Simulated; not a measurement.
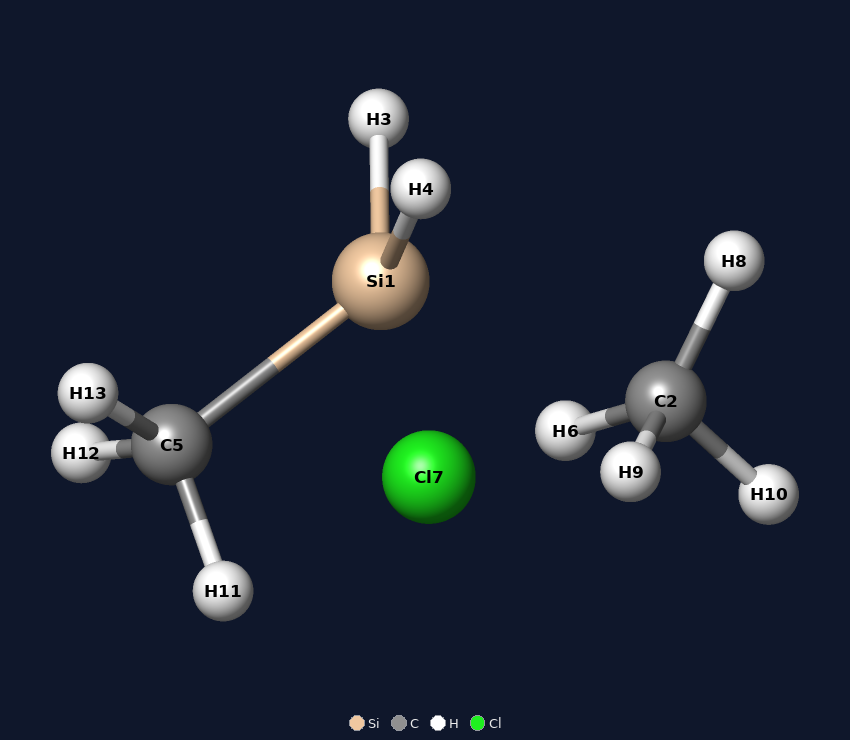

Sticks follow a distance rule. Harmonic vibrations computed with RKS PBE0-D4/def2-TZVP at a stationary point of the same level.

> Minimum or transition state?

A first-order saddle point: one imaginary frequency, 505i cm⁻¹.

> List the wavenumbers.

33 modes: 505i, 118, 124, 224, 251, 284, 340, 410, 558, 620, 710, 733, 789, 836, 937, 1019, 1108, 1242, 1277, 1287, 1379, 1435, 1437, 1443, 1652, 2138, 2292, 3051, 3055, 3137, 3146, 3171, 3202 cm⁻¹.

Timing: the PBE0-D4/def2-TZVP vibrational analysis behind this (13 atoms in its input) took 86 s of wall time on 8 threads of Arm Neoverse V2. The host was shared, and the program was a development build.
